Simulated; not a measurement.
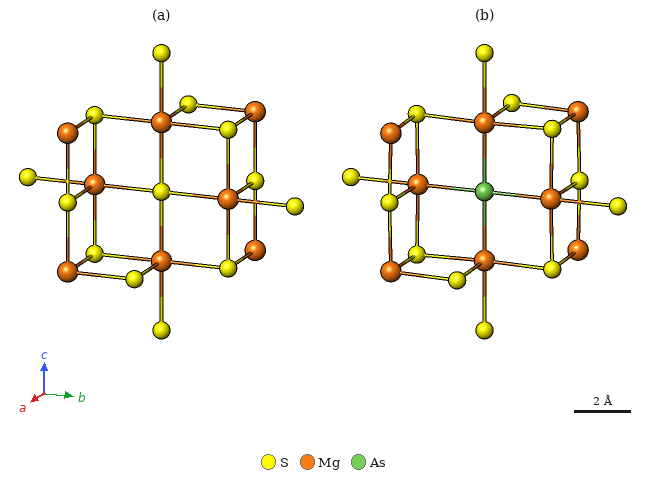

Left: perfect MgS. Right: the same region with one point defect, after relaxing the atoms in a supercell of 64 sites. Style: ball-and-stick. Shown: the atoms within 5.4 Å of one point, in a slice 4.2 Å thick across the line of sight, slightly off an axis.

All numbers below come from DFT, PBEsol, PAW, plane waves. Settings: plane-wave cutoff 420 eV; k-point mesh 1 × 1 × 1; mesh shifted by (0.25, 0.25, 0.25); no spin polarisation. Fermi-Dirac smearing of 0.01 eV. A uniform background neutralises the charged cell. The axes drawn are those of the host's conventional cell.

Which defect is it?

A sulfur atom is replaced by arsenic.

The charge state of the cell is −1.

How does the lattice respond?

In the host the S atom has 6 Mg at 2.59 Å; the As atom ends with 6 Mg at 2.58 Å. Of the host's atoms, a sulfur atom moves furthest from its site, by 0.05 Å.

Limits of the set-up: the cell is charged, on a uniform background, and energies carry no finite-size correction.

The run behind this (64 atoms in its input, 3 SCF iterations) took 3 s (wall time) on one NVIDIA GB200 GPU, with 8 threads of Arm Neoverse V2. The machine was shared with other jobs. The program was a development build.
